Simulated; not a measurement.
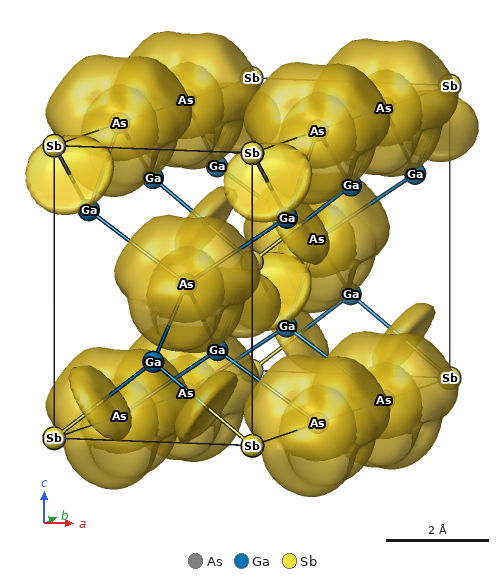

Figure. Ga3SbAs2. Isosurface of the electron localisation function at 0.6 (yellow), seen slightly off an axis. Core shells and regions of very low density are left out. Sticks mark near contacts.

Space group Imm2; started from the ordered alloy on zincblende lattice prototype, which need not be the ambient phase.

All numbers below come from DFT, r2SCAN, plane waves, PAW.

Core electrons are frozen (PAW), and the valence fields are smoothed inside the atomic spheres.

### Identify the bonds, lone pairs and shells in this picture.

At this value the surface marks out eight regions between bonded Ga–Sb atoms (shared pairs) and four regions on As in which the atom's valence shell and bonds are merged, counted in one cell of 12 atoms. Regions shared between cells count once.

Values along some short contacts:
Ga–As (2.46 Å): the ELF peaks at about 0.80 between the atoms; a shared electron pair. Ga–Sb (2.61 Å): the ELF peaks at about 0.75 between the atoms.

The r2SCAN single point behind this (6 atoms in its input) took 67 s on 2 threads of AMD EPYC 7R13 (Zen 3), with a peak memory of 1.2 GiB. The host was shared, so the time is rough. The program was a development build.
